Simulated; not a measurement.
## Molecular dynamics of TiNH4SCl2F (part 1 of 4)

TiNH4SCl2F, computed with RKS PBE0/def2-SVP.

It belongs to a series of runs on one base structure; here: dynamics from the highest image of the converged band. Figures and captions count atoms from 1; the log counts them from 0 in places.

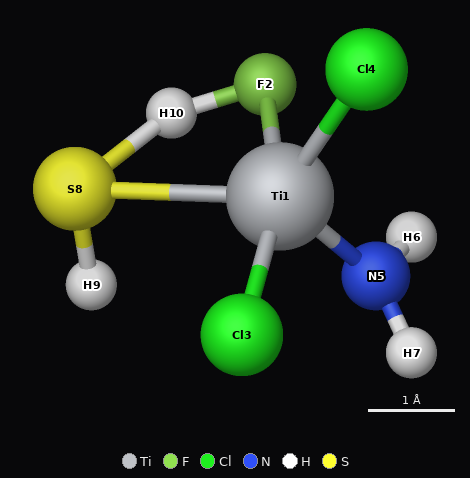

The structure as given in the input (ball-and-stick view, seen at a tilt; atoms are numbered from 1 in the order of the input). Sticks mark near contacts. Bond lengths as drawn: Cl–Ti 2.19 Å, F–H 1.15 Å, F–Ti 2.05 Å, H–N 1.02 Å, H–S 1.35 to 1.63 Å, N–Ti 1.82 Å and S–Ti 2.55 Å.

### Input
```yaml
crystal:
  periodic: [false, false, false]
  atoms:
    - { symbol: Ti, position_ang: [0.129679, -0.350488, 0.026437] }
    - { symbol: F, position_ang: [-0.735766, -1.021038, 1.757653] }
    - { symbol: Cl, position_ang: [1.567687, -0.097364, -1.604221] }
    - { symbol: Cl, position_ang: [-0.734143, 1.648744, 0.274336] }
    - { symbol: "N", position_ang: [-0.976196, -1.523305, -0.823086] }
    - { symbol: H, position_ang: [-1.79546, -1.889357, -0.340664] }
    - { symbol: H, position_ang: [-0.973139, -1.726252, -1.81912] }
    - { symbol: S, position_ang: [1.866169, -1.460907, 1.524792] }
    - { symbol: H, position_ang: [1.771065, -2.605532, 0.810655] }
    - { symbol: H, position_ang: [0.310107, -1.427604, 2.005817] }
basis:
  gaussian: { orbitals: def2-SVP }
hamiltonian:
  xc: pbe0
md:
  timestep: 0.5
  n_steps: 200
  ensemble: nve
  temperature: 100.0
  initial_velocities: maxwell_boltzmann
  seed: 9074
```

Run on 4 threads of Intel Xeon @ 2.70GHz, 189 GiB of memory available, shared host.

Launched with:
```bash
dft run input.yaml --threads 4 --pin off --max-ram 5120MiB --backend cpu --events-out ev --progress --plain --runs-dir out
```

### Log
```
Engine: dft, x86_64-unknown-linux-gnu
Functional definition: PBE0
  parameter a = 0.25
  parameter kappa = 0.804
  parameter beta = 0.06672455060314922
  exchange = (1 - a)*pbe_x(kappa = kappa, mu = beta*pi^2/3) + a*exact_x
  correlation = pbe_c(beta = beta)
1439 factors; integrals over basis functions are off by at most 3.4e-4 eV
mean field evaluation 1: about -63225.2234 eV, gradient 6.6e1 eV
mean field evaluation 2: about -63049.7485 eV, gradient 3.2e2 eV
mean field evaluation 4: about -63231.5167 eV, gradient 3.5e1 eV
mean field evaluation 8: about -63234.5177 eV, gradient 7.8e-1 eV
mean field evaluation 16: about -63234.5189 eV, gradient 9.6e-5 eV
mean field -63234.51890743 eV, -2323.8257079517 hartree, gradient 3.2e-5 eV, S^2 0.000000; 0 other end points of the search recorded, 0 dependent functions left out
the calculation of the forces begins
reference -63234.51898311 eV, -2323.8257107329 hartree; 46, 46 occupied and 87, 87 virtual orbitals, 1439 factors
md step     0: t =     0.00 fs  T =   100.0 K  F+E_penalty+E_count = -63234.51890743 eV  E_kin = 0.103408 eV  conserved = -63234.41549943 eV  (32 SCF iters)
these checks for a lower state are left out or cut short: starts, cluster_reference, orbital_swaps, neighbouring_geometries, increment
1439 factors; integrals over basis functions are off by at most 3.4e-4 eV
mean field -63234.51482828 eV, -2323.8255580457 hartree, gradient 1.0e-5 eV, S^2 0.000000; 0 other end points of the search recorded, 0 dependent functions left out
the calculation of the forces begins
reference -63234.51490385 eV, -2323.8255608228 hartree; 46, 46 occupied and 87, 87 virtual orbitals, 1439 factors
md step     1: t =     0.50 fs  T =    96.2 K  F+E_penalty+E_count = -63234.51482828 eV  E_kin = 0.099440 eV  conserved = -63234.41538810 eV  (38 SCF iters)
[... from here on the SCF iterations and repeated set-up lines of each step are left out, up to the last step ...]
md step     2: t =     1.00 fs  T =    86.0 K  F+E_penalty+E_count = -63234.50413122 eV  E_kin = 0.088978 eV  conserved = -63234.41515296 eV  (38 SCF iters)
md step     3: t =     1.50 fs  T =    73.0 K  F+E_penalty+E_count = -63234.49042472 eV  E_kin = 0.075538 eV  conserved = -63234.41488718 eV  (31 SCF iters)
md step     4: t =     2.00 fs  T =    61.1 K  F+E_penalty+E_count = -63234.47785176 eV  E_kin = 0.063173 eV  conserved = -63234.41467832 eV  (31 SCF iters)
md step     5: t =     2.50 fs  T =    53.3 K  F+E_penalty+E_count = -63234.46970379 eV  E_kin = 0.055120 eV  conserved = -63234.41458380 eV  (31 SCF iters)
md step     6: t =     3.00 fs  T =    51.1 K  F+E_penalty+E_count = -63234.46747586 eV  E_kin = 0.052851 eV  conserved = -63234.41462529 eV  (31 SCF iters)
md step     7: t =     3.50 fs  T =    53.9 K  F+E_penalty+E_count = -63234.47052149 eV  E_kin = 0.055737 eV  conserved = -63234.41478400 eV  (31 SCF iters)
md step     8: t =     4.00 fs  T =    59.3 K  F+E_penalty+E_count = -63234.47635965 eV  E_kin = 0.061356 eV  conserved = -63234.41500412 eV  (31 SCF iters)
md step     9: t =     4.50 fs  T =    64.2 K  F+E_penalty+E_count = -63234.48157586 eV  E_kin = 0.066372 eV  conserved = -63234.41520341 eV  (31 SCF iters)
md step    10: t =     5.00 fs  T =    65.6 K  F+E_penalty+E_count = -63234.48312645 eV  E_kin = 0.067829 eV  conserved = -63234.41529769 eV  (31 SCF iters)
md step    11: t =     5.50 fs  T =    62.3 K  F+E_penalty+E_count = -63234.47964428 eV  E_kin = 0.064408 eV  conserved = -63234.41523673 eV  (32 SCF iters)
md step    12: t =     6.00 fs  T =    55.2 K  F+E_penalty+E_count = -63234.47216876 eV  E_kin = 0.057126 eV  conserved = -63234.41504232 eV  (31 SCF iters)
md step    13: t =     6.50 fs  T =    47.3 K  F+E_penalty+E_count = -63234.46377054 eV  E_kin = 0.048959 eV  conserved = -63234.41481122 eV  (31 SCF iters)
md step    14: t =     7.00 fs  T =    42.0 K  F+E_penalty+E_count = -63234.45804883 eV  E_kin = 0.043381 eV  conserved = -63234.41466814 eV  (31 SCF iters)
md step    15: t =     7.50 fs  T =    41.1 K  F+E_penalty+E_count = -63234.45723663 eV  E_kin = 0.042549 eV  conserved = -63234.41468751 eV  (31 SCF iters)
md step    16: t =     8.00 fs  T =    44.7 K  F+E_penalty+E_count = -63234.46107534 eV  E_kin = 0.046231 eV  conserved = -63234.41484402 eV  (31 SCF iters)
md step    17: t =     8.50 fs  T =    50.4 K  F+E_penalty+E_count = -63234.46717632 eV  E_kin = 0.052139 eV  conserved = -63234.41503724 eV  (31 SCF iters)
md step    18: t =     9.00 fs  T =    55.5 K  F+E_penalty+E_count = -63234.47253076 eV  E_kin = 0.057368 eV  conserved = -63234.41516298 eV  (31 SCF iters)
md step    19: t =     9.50 fs  T =    58.0 K  F+E_penalty+E_count = -63234.47511065 eV  E_kin = 0.059938 eV  conserved = -63234.41517254 eV  (31 SCF iters)
md step    20: t =    10.00 fs  T =    57.6 K  F+E_penalty+E_count = -63234.47465800 eV  E_kin = 0.059574 eV  conserved = -63234.41508351 eV  (32 SCF iters)
md step    21: t =    10.50 fs  T =    55.6 K  F+E_penalty+E_count = -63234.47246596 eV  E_kin = 0.057514 eV  conserved = -63234.41495208 eV  (30 SCF iters)
md step    22: t =    11.00 fs  T =    53.9 K  F+E_penalty+E_count = -63234.47053320 eV  E_kin = 0.055695 eV  conserved = -63234.41483863 eV  (31 SCF iters)
md step    23: t =    11.50 fs  T =    54.0 K  F+E_penalty+E_count = -63234.47060719 eV  E_kin = 0.055819 eV  conserved = -63234.41478784 eV  (31 SCF iters)
md step    24: t =    12.00 fs  T =    56.7 K  F+E_penalty+E_count = -63234.47346009 eV  E_kin = 0.058640 eV  conserved = -63234.41482021 eV  (31 SCF iters)
md step    25: t =    12.50 fs  T =    61.5 K  F+E_penalty+E_count = -63234.47854798 eV  E_kin = 0.063617 eV  conserved = -63234.41493059 eV  (31 SCF iters)
md step    26: t =    13.00 fs  T =    66.7 K  F+E_penalty+E_count = -63234.48409650 eV  E_kin = 0.069008 eV  conserved = -63234.41508883 eV  (31 SCF iters)
md step    27: t =    13.50 fs  T =    70.0 K  F+E_penalty+E_count = -63234.48761559 eV  E_kin = 0.072377 eV  conserved = -63234.41523860 eV  (31 SCF iters)
md step    28: t =    14.00 fs  T =    69.1 K  F+E_penalty+E_count = -63234.48680381 eV  E_kin = 0.071493 eV  conserved = -63234.41531061 eV  (38 SCF iters)
md step    29: t =    14.50 fs  T =    63.2 K  F+E_penalty+E_count = -63234.48063437 eV  E_kin = 0.065386 eV  conserved = -63234.41524828 eV  (38 SCF iters)
md step    30: t =    15.00 fs  T =    53.3 K  F+E_penalty+E_count = -63234.47020082 eV  E_kin = 0.055156 eV  conserved = -63234.41504507 eV  (29 SCF iters)
md step    31: t =    15.50 fs  T =    42.5 K  F+E_penalty+E_count = -63234.45875971 eV  E_kin = 0.043989 eV  conserved = -63234.41477092 eV  (31 SCF iters)
md step    32: t =    16.00 fs  T =    34.9 K  F+E_penalty+E_count = -63234.45061048 eV  E_kin = 0.036057 eV  conserved = -63234.41455318 eV  (31 SCF iters)
md step    33: t =    16.50 fs  T =    33.5 K  F+E_penalty+E_count = -63234.44911723 eV  E_kin = 0.034604 eV  conserved = -63234.41451300 eV  (29 SCF iters)
md step    34: t =    17.00 fs  T =    38.9 K  F+E_penalty+E_count = -63234.45489329 eV  E_kin = 0.040212 eV  conserved = -63234.41468157 eV  (31 SCF iters)
md step    35: t =    17.50 fs  T =    48.7 K  F+E_penalty+E_count = -63234.46533253 eV  E_kin = 0.050355 eV  conserved = -63234.41497754 eV  (29 SCF iters)
md step    36: t =    18.00 fs  T =    58.6 K  F+E_penalty+E_count = -63234.47584725 eV  E_kin = 0.060591 eV  conserved = -63234.41525656 eV  (29 SCF iters)
md step    37: t =    18.50 fs  T =    64.5 K  F+E_penalty+E_count = -63234.48206678 eV  E_kin = 0.066671 eV  conserved = -63234.41539591 eV  (38 SCF iters)
md step    38: t =    19.00 fs  T =    64.2 K  F+E_penalty+E_count = -63234.48174104 eV  E_kin = 0.066390 eV  conserved = -63234.41535086 eV  (38 SCF iters)
md step    39: t =    19.50 fs  T =    58.3 K  F+E_penalty+E_count = -63234.47548946 eV  E_kin = 0.060335 eV  conserved = -63234.41515493 eV  (37 SCF iters)
md step    40: t =    20.00 fs  T =    49.7 K  F+E_penalty+E_count = -63234.46631908 eV  E_kin = 0.051429 eV  conserved = -63234.41489001 eV  (33 SCF iters)
md step    41: t =    20.50 fs  T =    42.3 K  F+E_penalty+E_count = -63234.45835431 eV  E_kin = 0.043704 eV  conserved = -63234.41465051 eV  (30 SCF iters)
md step    42: t =    21.00 fs  T =    39.5 K  F+E_penalty+E_count = -63234.45534558 eV  E_kin = 0.040831 eV  conserved = -63234.41451455 eV  (29 SCF iters)
md step    43: t =    21.50 fs  T =    43.4 K  F+E_penalty+E_count = -63234.45941931 eV  E_kin = 0.044893 eV  conserved = -63234.41452653 eV  (30 SCF iters)
md step    44: t =    22.00 fs  T =    53.9 K  F+E_penalty+E_count = -63234.47037748 eV  E_kin = 0.055693 eV  conserved = -63234.41468491 eV  (29 SCF iters)
md step    45: t =    22.50 fs  T =    68.5 K  F+E_penalty+E_count = -63234.48573609 eV  E_kin = 0.070798 eV  conserved = -63234.41493830 eV  (29 SCF iters)
md step    46: t =    23.00 fs  T =    83.5 K  F+E_penalty+E_count = -63234.50154712 eV  E_kin = 0.086351 eV  conserved = -63234.41519624 eV  (38 SCF iters)
md step    47: t =    23.50 fs  T =    95.2 K  F+E_penalty+E_count = -63234.51383176 eV  E_kin = 0.098477 eV  conserved = -63234.41535469 eV  (38 SCF iters)
md step    48: t =    24.00 fs  T =   101.4 K  F+E_penalty+E_count = -63234.52019023 eV  E_kin = 0.104851 eV  conserved = -63234.41533948 eV  (38 SCF iters)
md step    49: t =    24.50 fs  T =   102.3 K  F+E_penalty+E_count = -63234.52091599 eV  E_kin = 0.105765 eV  conserved = -63234.41515088 eV  (38 SCF iters)
md step    50: t =    25.00 fs  T =   100.6 K  F+E_penalty+E_count = -63234.51895416 eV  E_kin = 0.104076 eV  conserved = -63234.41487836 eV  (38 SCF iters)
md step    51: t =    25.50 fs  T =   100.4 K  F+E_penalty+E_count = -63234.51850270 eV  E_kin = 0.103839 eV  conserved = -63234.41466331 eV  (38 SCF iters)
md step    52: t =    26.00 fs  T =   104.7 K  F+E_penalty+E_count = -63234.52286128 eV  E_kin = 0.108246 eV  conserved = -63234.41461567 eV  (38 SCF iters)
md step    53: t =    26.50 fs  T =   114.1 K  F+E_penalty+E_count = -63234.53276723 eV  E_kin = 0.118022 eV  conserved = -63234.41474516 eV  (37 SCF iters)
md step    54: t =    27.00 fs  T =   127.0 K  F+E_penalty+E_count = -63234.54624127 eV  E_kin = 0.131280 eV  conserved = -63234.41496085 eV  (37 SCF iters)
md step    55: t =    27.50 fs  T =   140.0 K  F+E_penalty+E_count = -63234.55994699 eV  E_kin = 0.144808 eV  conserved = -63234.41513869 eV  (36 SCF iters)
md step    56: t =    28.00 fs  T =   150.7 K  F+E_penalty+E_count = -63234.57107909 eV  E_kin = 0.155882 eV  conserved = -63234.41519724 eV  (37 SCF iters)
md step    57: t =    28.50 fs  T =   158.1 K  F+E_penalty+E_count = -63234.57864458 eV  E_kin = 0.163515 eV  conserved = -63234.41512983 eV  (38 SCF iters)
md step    58: t =    29.00 fs  T =   163.1 K  F+E_penalty+E_count = -63234.58361783 eV  E_kin = 0.168630 eV  conserved = -63234.41498773 eV  (39 SCF iters)
md step    59: t =    29.50 fs  T =   167.6 K  F+E_penalty+E_count = -63234.58817947 eV  E_kin = 0.173336 eV  conserved = -63234.41484361 eV  (33 SCF iters)
md step    60: t =    30.00 fs  T =   173.9 K  F+E_penalty+E_count = -63234.59459370 eV  E_kin = 0.179836 eV  conserved = -63234.41475812 eV  (38 SCF iters)
md step    61: t =    30.50 fs  T =   183.2 K  F+E_penalty+E_count = -63234.60423954 eV  E_kin = 0.189477 eV  conserved = -63234.41476293 eV  (37 SCF iters)
md step    62: t =    31.00 fs  T =   195.6 K  F+E_penalty+E_count = -63234.61708974 eV  E_kin = 0.202234 eV  conserved = -63234.41485598 eV  (37 SCF iters)
md step    63: t =    31.50 fs  T =   209.6 K  F+E_penalty+E_count = -63234.63173210 eV  E_kin = 0.216728 eV  conserved = -63234.41500406 eV  (37 SCF iters)
md step    64: t =    32.00 fs  T =   223.1 K  F+E_penalty+E_count = -63234.64589761 eV  E_kin = 0.230747 eV  conserved = -63234.41515066 eV  (36 SCF iters)
md step    65: t =    32.50 fs  T =   234.2 K  F+E_penalty+E_count = -63234.65736515 eV  E_kin = 0.242136 eV  conserved = -63234.41522888 eV  (38 SCF iters)
md step    66: t =    33.00 fs  T =   241.6 K  F+E_penalty+E_count = -63234.66500755 eV  E_kin = 0.249821 eV  conserved = -63234.41518626 eV  (38 SCF iters)
md step    67: t =    33.50 fs  T =   246.2 K  F+E_penalty+E_count = -63234.66959302 eV  E_kin = 0.254578 eV  conserved = -63234.41501475 eV  (38 SCF iters)
md step    68: t =    34.00 fs  T =   250.6 K  F+E_penalty+E_count = -63234.67387228 eV  E_kin = 0.259099 eV  conserved = -63234.41477360 eV  (37 SCF iters)
md step    69: t =    34.50 fs  T =   258.2 K  F+E_penalty+E_count = -63234.68162632 eV  E_kin = 0.267048 eV  conserved = -63234.41457870 eV  (36 SCF iters)
md step    70: t =    35.00 fs  T =   272.1 K  F+E_penalty+E_count = -63234.69587130 eV  E_kin = 0.281324 eV  conserved = -63234.41454749 eV  (36 SCF iters)
md step    71: t =    35.50 fs  T =   292.4 K  F+E_penalty+E_count = -63234.71708915 eV  E_kin = 0.302369 eV  conserved = -63234.41472059 eV  (38 SCF iters)
md step    72: t =    36.00 fs  T =   316.8 K  F+E_penalty+E_count = -63234.74261864 eV  E_kin = 0.327591 eV  conserved = -63234.41502814 eV  (37 SCF iters)
md step    73: t =    36.50 fs  T =   340.8 K  F+E_penalty+E_count = -63234.76771955 eV  E_kin = 0.352392 eV  conserved = -63234.41532751 eV  (37 SCF iters)
md step    74: t =    37.00 fs  T =   360.0 K  F+E_penalty+E_count = -63234.78773962 eV  E_kin = 0.372252 eV  conserved = -63234.41548800 eV  (37 SCF iters)
md step    75: t =    37.50 fs  T =   372.0 K  F+E_penalty+E_count = -63234.80013803 eV  E_kin = 0.384684 eV  conserved = -63234.41545430 eV  (38 SCF iters)
md step    76: t =    38.00 fs  T =   377.3 K  F+E_penalty+E_count = -63234.80538745 eV  E_kin = 0.390121 eV  conserved = -63234.41526633 eV  (37 SCF iters)
md step    77: t =    38.50 fs  T =   378.6 K  F+E_penalty+E_count = -63234.80650014 eV  E_kin = 0.391506 eV  conserved = -63234.41499411 eV  (33 SCF iters)
md step    78: t =    39.00 fs  T =   380.1 K  F+E_penalty+E_count = -63234.80775457 eV  E_kin = 0.393010 eV  conserved = -63234.41474449 eV  (37 SCF iters)
md step    79: t =    39.50 fs  T =   385.4 K  F+E_penalty+E_count = -63234.81310774 eV  E_kin = 0.398511 eV  conserved = -63234.41459686 eV  (38 SCF iters)
md step    80: t =    40.00 fs  T =   396.8 K  F+E_penalty+E_count = -63234.82492850 eV  E_kin = 0.410334 eV  conserved = -63234.41459464 eV  (36 SCF iters)
md step    81: t =    40.50 fs  T =   414.4 K  F+E_penalty+E_count = -63234.84328971 eV  E_kin = 0.428550 eV  conserved = -63234.41473926 eV  (39 SCF iters)
md step    82: t =    41.00 fs  T =   436.1 K  F+E_penalty+E_count = -63234.86594091 eV  E_kin = 0.450950 eV  conserved = -63234.41499079 eV  (37 SCF iters)
md step    83: t =    41.50 fs  T =   458.1 K  F+E_penalty+E_count = -63234.88896132 eV  E_kin = 0.473689 eV  conserved = -63234.41527266 eV  (38 SCF iters)
md step    84: t =    42.00 fs  T =   476.3 K  F+E_penalty+E_count = -63234.90798715 eV  E_kin = 0.492499 eV  conserved = -63234.41548824 eV  (38 SCF iters)
md step    85: t =    42.50 fs  T =   487.6 K  F+E_penalty+E_count = -63234.91972709 eV  E_kin = 0.504173 eV  conserved = -63234.41555364 eV  (38 SCF iters)
md step    86: t =    43.00 fs  T =   491.1 K  F+E_penalty+E_count = -63234.92325033 eV  E_kin = 0.507812 eV  conserved = -63234.41543801 eV  (37 SCF iters)
md step    87: t =    43.50 fs  T =   488.6 K  F+E_penalty+E_count = -63234.92041697 eV  E_kin = 0.505223 eV  conserved = -63234.41519376 eV  (36 SCF iters)
md step    88: t =    44.00 fs  T =   483.6 K  F+E_penalty+E_count = -63234.91503643 eV  E_kin = 0.500094 eV  conserved = -63234.41494230 eV  (36 SCF iters)
md step    89: t =    44.50 fs  T =   479.8 K  F+E_penalty+E_count = -63234.91100382 eV  E_kin = 0.496195 eV  conserved = -63234.41480862 eV  (36 SCF iters)
md step    90: t =    45.00 fs  T =   479.2 K  F+E_penalty+E_count = -63234.91040159 eV  E_kin = 0.495555 eV  conserved = -63234.41484611 eV  (37 SCF iters)
md step    91: t =    45.50 fs  T =   481.3 K  F+E_penalty+E_count = -63234.91269064 eV  E_kin = 0.497683 eV  conserved = -63234.41500781 eV  (37 SCF iters)
md step    92: t =    46.00 fs  T =   483.7 K  F+E_penalty+E_count = -63234.91539360 eV  E_kin = 0.500210 eV  conserved = -63234.41518325 eV  (37 SCF iters)
md step    93: t =    46.50 fs  T =   483.9 K  F+E_penalty+E_count = -63234.91569417 eV  E_kin = 0.500400 eV  conserved = -63234.41529399 eV  (37 SCF iters)
md step    94: t =    47.00 fs  T =   480.2 K  F+E_penalty+E_count = -63234.91181914 eV  E_kin = 0.496520 eV  conserved = -63234.41529874 eV  (38 SCF iters)
md step    95: t =    47.50 fs  T =   472.3 K  F+E_penalty+E_count = -63234.90365487 eV  E_kin = 0.488439 eV  conserved = -63234.41521575 eV  (32 SCF iters)
md step    96: t =    48.00 fs  T =   461.7 K  F+E_penalty+E_count = -63234.89248606 eV  E_kin = 0.477392 eV  conserved = -63234.41509366 eV  (37 SCF iters)
md step    97: t =    48.50 fs  T =   449.9 K  F+E_penalty+E_count = -63234.88025317 eV  E_kin = 0.465270 eV  conserved = -63234.41498309 eV  (38 SCF iters)
md step    98: t =    49.00 fs  T =   438.9 K  F+E_penalty+E_count = -63234.86873091 eV  E_kin = 0.453807 eV  conserved = -63234.41492361 eV  (38 SCF iters)
md step    99: t =    49.50 fs  T =   429.3 K  F+E_penalty+E_count = -63234.85888142 eV  E_kin = 0.443946 eV  conserved = -63234.41493558 eV  (37 SCF iters)
md step   100: t =    50.00 fs  T =   421.2 K  F+E_penalty+E_count = -63234.85053343 eV  E_kin = 0.435513 eV  conserved = -63234.41502033 eV  (37 SCF iters)
md step   101: t =    50.50 fs  T =   413.2 K  F+E_penalty+E_count = -63234.84244079 eV  E_kin = 0.427305 eV  conserved = -63234.41513586 eV  (37 SCF iters)
md step   102: t =    51.00 fs  T =   403.8 K  F+E_penalty+E_count = -63234.83283208 eV  E_kin = 0.417606 eV  conserved = -63234.41522603 eV  (38 SCF iters)
md step   103: t =    51.50 fs  T =   391.7 K  F+E_penalty+E_count = -63234.82030354 eV  E_kin = 0.405067 eV  conserved = -63234.41523647 eV  (38 SCF iters)
md step   104: t =    52.00 fs  T =   376.8 K  F+E_penalty+E_count = -63234.80478809 eV  E_kin = 0.389658 eV  conserved = -63234.41512979 eV  (37 SCF iters)
md step   105: t =    52.50 fs  T =   360.9 K  F+E_penalty+E_count = -63234.78811818 eV  E_kin = 0.373215 eV  conserved = -63234.41490285 eV  (37 SCF iters)
md step   106: t =    53.00 fs  T =   347.2 K  F+E_penalty+E_count = -63234.77374470 eV  E_kin = 0.359075 eV  conserved = -63234.41466941 eV  (29 SCF iters)
```

Timing: the PBE0/def2-SVP dynamics run behind this (10 atoms in its input) took 13 min of wall time on 4 threads of Intel Xeon at 2.7 GHz. The machine was shared, so the time is rough. The program was a development build.
